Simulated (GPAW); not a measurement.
# How bonding lowers the inner potential of YTe

YTe in the cubic space group Fm3̄m, with a = 6.161 Å. An unrelaxed 12.3 Å thick slab with its faces normal to [001] was run with PBE in GPAW. The curves are averages over planes parallel to the faces: above, the electron density less that of free spherical atoms; below, what this does to the electrostatic potential. Grey lines mark the atomic planes; the vacuum lies on both sides.

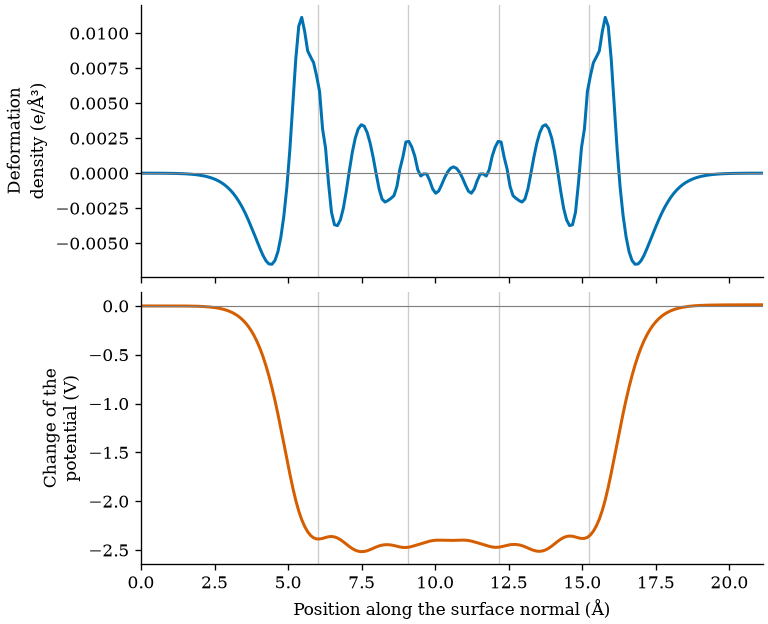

Averaged over the slab the potential changes by −2.33 V. Superposed free atoms alone have a mean inner potential of 18.88 V, so the slab comes to 16.55 V. Free atoms have wide outer clouds; in the solid these are drawn in, which lowers the mean potential. An electron wave that passes through is shifted in phase by this potential, which is how electron holography measures it. Whether YTe takes this structure at room conditions isn't tested here.

Values given without a source come from calculations.

What the underlying runs cost (GPAW, PBE, YTe, cutoff 450 eV), all on 4 MPI ranks of Arm Neoverse V2, shared host:

| run | atoms | k-mesh | wall time |
| --- | --- | --- | --- |
| SCF and density | 2 | 7×7×7 | 5.8 s |
| slab of the crystal | – | 3×3×1 | 48 s |
